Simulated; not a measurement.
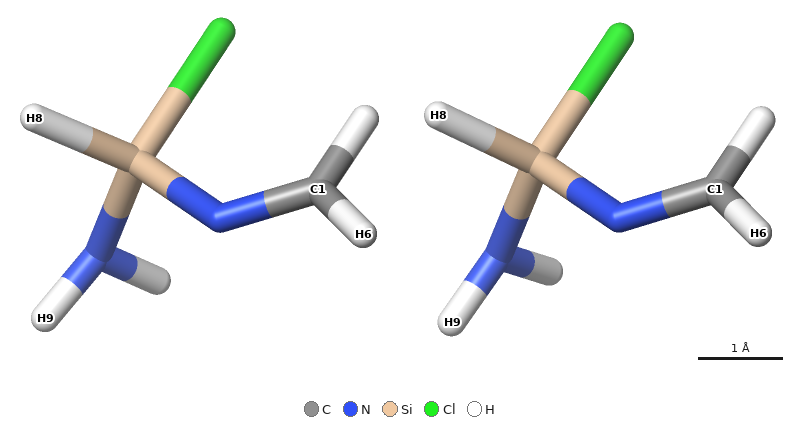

Two geometries of CH$_{5}$ClN$_{2}$Si, drawn at one scale. One is the start of a relaxation, the other its converged end. The picture is a stick view, seen from a free direction.

The calculation used an electronic-structure code, RKS PBE0-D4/def2-TZVP. (force threshold 0.005 eV/Å; at most 150 steps)

Question: Which geometry has the lower energy?

Answer: The right one is the relaxed one. The start comes from PBE-D4/def2-SVP. Over 18 accepted moves (20 points after the start) the energy falls by 0.070 eV. The largest force component goes from 0.76 to 0.0024 eV/Å. The line search rejected the trial steps at points 11, 19 of the run, counted from 0. The atom that moves furthest after the best rigid fit is an H atom (0.15 Å). By element the largest moves are H 0.15 Å, Cl 0.06 Å, N 0.05 Å, Si 0.02 Å, C 0.02 Å. Among the contacts that change: Cl–Si 2.100 → 2.067 Å, N–Si 1.759 → 1.728 Å, N–Si 1.725 → 1.698 Å, C–H 1.121 → 1.100 Å.

Timing: a run of the PBE0-D4/def2-TZVP relaxation behind this (10 atoms in its input) took 68 s on 4 threads of Arm Neoverse V2. The host was shared, and the program was a development build.
